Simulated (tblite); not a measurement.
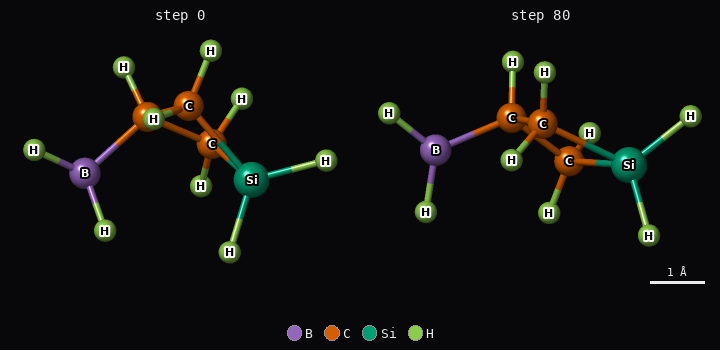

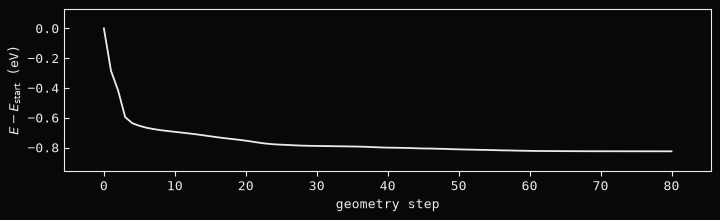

First and last geometry of a relaxation of C₃H₉BSi, with the history of the run. Style: ball-and-stick. Shown at a tilt.

Method: GFN2-xTB geometry optimisation, gas phase in tblite 0.8.0. 

### Read the history and describe the run.

It converged. The largest move after the best rigid fit is that of an H atom, 1.16 Å. By element the largest moves are H 1.16 Å, B 0.47 Å, Si 0.43 Å, C 0.40 Å. Among the contacts that change: C–C 1.509 → 1.571 Å, C–C 1.490 → 1.549 Å, C–Si 1.862 → 1.911 Å, B–C 1.594 → 1.554 Å. Bond angles that change, for instance: B–C–C 108.1° → 99.8°, H–C–H 114.3° → 107.2°, H–Si–H 117.6° → 110.7°. Among other motions, torsion angles change about C–C by about 40°, C–C by about 40°, C–Si by about 35°. The energy falls by 0.825 eV in 80 geometry steps. The run took 0.67 s on 1 thread of Arm Neoverse N1, on a shared host.
